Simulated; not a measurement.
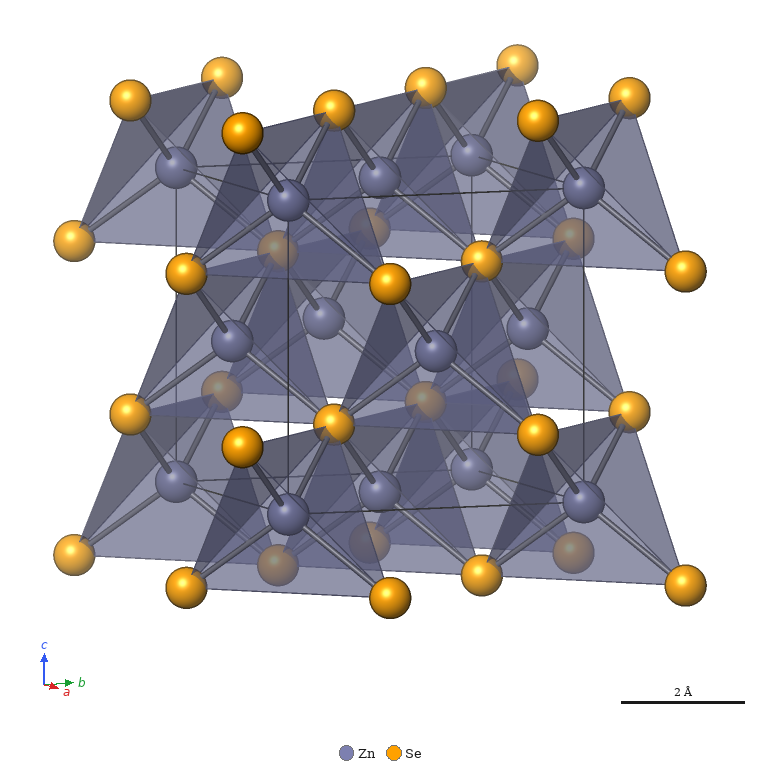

*The input geometry (polyhedral view of the cell 4 times as large as that of the calculation, set on its symmetry axes, seen slightly off an axis; polyhedra are completed across the faces of the cell).*

# Single-point calculation, with input and output: ZnSe

The run: single-point calculation of ZnSe (2 atoms in the cell). Method and program: DFT, PBE, norm-conserving pseudopotentials, the program's default files, scalar-relativistic, no spin polarisation.

Its volume is 0.72 times that of the source entry. It belongs to a series of runs on one base structure; here: volume scaled by 0.72, norm-conserving files.

Input:
```yaml
crystal:
  lattice:
    - [0.0, 2.569063739, 2.569063739]
    - [2.569063739, 0.0, 2.569063739]
    - [2.569063739, 2.569063739, 0.0]
  atoms:
    - { symbol: Zn, position: [0.0, 0.0, 0.0] }
    - { symbol: Se, position: [0.25, 0.25, 0.25] }
kpoints:
  mp_grid: { grid: [11, 11, 11] }
scf:
  occupations: { method: fermi_dirac, width: 0.1 }
hamiltonian:
  xc: pbe
  pseudopotentials: { kind: nc }
output:
  forces: true
  stress: true
  eigenvalues: true
```

Machine: 1 thread of Intel Xeon (Sapphire Rapids), 64 GiB of memory available, shared host.

Launched with:
```bash
dft run input.yaml --threads 1 --pin off --max-ram 2048MiB --backend cpu --events-out ev --progress --plain --runs-dir out
```

The program's output:
```
Engine: dft, x86_64-unknown-linux-gnu
Pseudopotentials: kind: nc
Pseudopotential: Zn, nc, valence charge 20, recommended cutoff 1142.878222 eV (normal), Zn.nc.paw
Pseudopotential: Se, nc, valence charge 16, recommended cutoff 1170.089609 eV (normal), Se.nc.paw
Functional definition: PBE
  parameter kappa = 0.804
  parameter beta = 0.06672455060314922
  exchange = pbe_x(kappa = kappa, mu = beta*pi^2/3)
  correlation = pbe_c(beta = beta)
Crystal: 2 atoms, lattice volume = 33.912 Å³
Basis set: ecut = 1170.089609 eV, 3119 PW (Γ), exchange–correlation on 90×90×90 points (8 copies of the dense FFT grid, shifted against one another)
Bands: 22, of which v1, the nominal top of the filled ones, is band 18 counted from 1 (17 counted from 0)
Symmetry: 24 space group operations
Space group: F-43m (ITA 216), of the structure as read, at distance tolerance 3.2e-5 Å
k-points: 56 of 1331 (time reversal used)
Non-local potential: Zn, projectors of the file, l = 0: 2, l = 1: 2, l = 2: 2, l = 3: 1
Non-local potential: Se, projectors of the file, l = 0: 2, l = 1: 2, l = 2: 2
Initial density: superposition of atomic densities (chi_scale 0.1, normalization cell, long waves kept (reshape's long-wave potential 0.00 eV rms))
Initial wavefunctions: pseudopotential atomic-orbital guess
Functional: x = pbe(κ = 0.804, μ = 0.2195149727645171), c = pbe(β = 0.06672455060314922)
SCF iter   1: F=—  HF=-8987.696045 eV  |F-HF|=—  |Δ(HF+E_count)|=         —  Δρ=1.01e-1  dr2=2.44e0  ethr=3.10e-3  ⟨swp⟩=6.1  Hψ=5948  notcnv=0
preconditioner: auto → none  [insulator: Δε(μ)=1.939 eV  Ē_g=14.783 eV  σ=0.100 eV  W_gap=1.00  n_scr=14 (ndim 8)  ℏωp=27.1 eV  f_vac=0.021  D(μ)=0.00/eV (n_scr^D=0)  ε∞_Penn≈4.3]
SCF iter   2: F=—  HF=-8986.848915 eV  |F-HF|=—  |Δ(HF+E_count)|=   8.47e-1  Δρ=3.71e-2  dr2=2.63e-1  ethr=3.10e-3  ⟨swp⟩=3.0  Hψ=3458  notcnv=0
SCF iter   3: F=—  HF=-8986.773932 eV  |F-HF|=—  |Δ(HF+E_count)|=   7.50e-2  Δρ=1.24e-2  dr2=2.54e-2  ethr=7.30e-4  ⟨swp⟩=2.9  Hψ=2316  notcnv=0
SCF iter   4: F=—  HF=-8986.769725 eV  |F-HF|=—  |Δ(HF+E_count)|=   4.21e-3  Δρ=3.05e-3  dr2=1.23e-3  ethr=7.06e-5  ⟨swp⟩=2.0  Hψ=2416  notcnv=0
SCF iter   5: F=—  HF=-8986.769562 eV  |F-HF|=—  |Δ(HF+E_count)|=   1.63e-4  Δρ=6.97e-4  dr2=3.97e-5  ethr=3.42e-6  ⟨swp⟩=3.0  Hψ=2586  notcnv=0
SCF iter   6: F=—  HF=-8986.769770 eV  |F-HF|=—  |Δ(HF+E_count)|=   2.08e-4  Δρ=8.77e-5  dr2=1.77e-6  ethr=1.10e-7  ⟨swp⟩=2.0  Hψ=1674  notcnv=0
SCF iter   7: F=-8986.769770 eV  HF=-8986.769770 eV  |F-HF|=2.38e-8  |Δ(HF+E_count)|=   3.27e-7  Δρ=1.62e-5  dr2=5.75e-8  ethr=2.78e-10  ⟨swp⟩=6.0  Hψ=6688  notcnv=0
SCF 1 converged in 7 iterations: F = -8986.769770 eV  dr2 = 5.75e-8
SCF converged after 7 iterations
Free energy (F): -8986.769770 eV
Harris-Foulkes:  -8986.769770 eV  (|F-HF|=2.38e-8)
Internal energy: -8986.769769 eV  (E = F + TS)
E sigma→0 (E₀):  -8986.769770 eV
Entropy (-TS):   -0.000001 eV (-0.000 meV/atom)
Fermi energy:    14.823884 eV
--- Per-component energies (eV) ---
  E_band       = -846.291283
  E_kinetic    = 4654.097767
  E_local      = -7963.738493  (includes V_loc(G=0)·N_el)
  E_nonlocal   = -2558.749926
  E_hartree    = 3090.018728
  E_xc         = -1274.709944
  E_vxc        = -1157.917663  (∫ρ·V_xc dr)
  E_ewald      = -4933.687902
  E_smearing   = -0.000001  (= −TS)
  E_closure    = -0.000000  (closes the sum)
  Σ components = -8986.769770   (vs F -8986.769770, Δ=0.00e0)
--- Forces (eV/Å), atoms counted from 1 ---
  atom   1  Zn     0.00000000    -0.00000000    -0.00000000
  atom   2  Se    -0.00000000     0.00000000    -0.00000000
  max |Σ_I F_I| component: 1.48e-16 eV/Å
--- Stress (GPa, compression-positive) ---
       39.275105      -0.000000      -0.000000
        0.000000      39.275105       0.000000
        0.000000       0.000000      39.275105
  P = ⅓ Tr σ = 39.2751 GPa (392.751 kbar)
--- Band table (eV; the first three rows and the last of 56) ---
  k-point 0: bands = ["-112.5702", "-66.7589", "-66.7589", "-66.7589", "-34.1197", "-34.1197", "-34.1197", "-34.1028", "-34.1028", "-1.9370", "5.6425", "5.6425", "5.6425", "6.3438", "6.3438", "13.7162", "13.7162", "13.7162", "16.2956", "19.2727", "19.2727", "19.2727"]
  k-point 1: bands = ["-112.5702", "-66.7589", "-66.7589", "-66.7589", "-34.1197", "-34.1196", "-34.1196", "-34.1028", "-34.1028", "-1.8481", "5.6310", "5.6583", "5.6583", "6.3413", "6.3413", "12.7467", "13.5706", "13.5706", "16.8967", "19.3759", "19.4889", "19.4889"]
  k-point 2: bands = ["-112.5702", "-66.7590", "-66.7589", "-66.7589", "-34.1197", "-34.1195", "-34.1195", "-34.1027", "-34.1027", "-1.5954", "5.6109", "5.6987", "5.6987", "6.3382", "6.3382", "11.0642", "13.2233", "13.2233", "17.2427", "19.9278", "19.9278", "20.1923"]
  k-point 55: bands = ["-112.5702", "-66.7592", "-66.7591", "-66.7590", "-34.1197", "-34.1193", "-34.1184", "-34.1029", "-34.1022", "-0.0550", "5.7143", "6.0173", "6.2017", "6.2920", "6.9091", "7.4064", "9.1407", "9.9490", "18.7193", "20.3484", "21.4030", "21.9053"]
```

Summary:

```csv
quantity,value
outcome,converged
space group (tolerance 0.01 Å),F-43m (216)
electrons treated,36
free energy,−8986.7698 eV
Fermi energy,14.824 eV
pressure,39.28 GPa
largest force (length of the vector),under 0.001 eV/Å
wall time,9.1 s
peak memory,0.39 GiB
```

Remarks:

The cell is under a pressure of 39 GPa at this level, so it is not at its equilibrium volume.
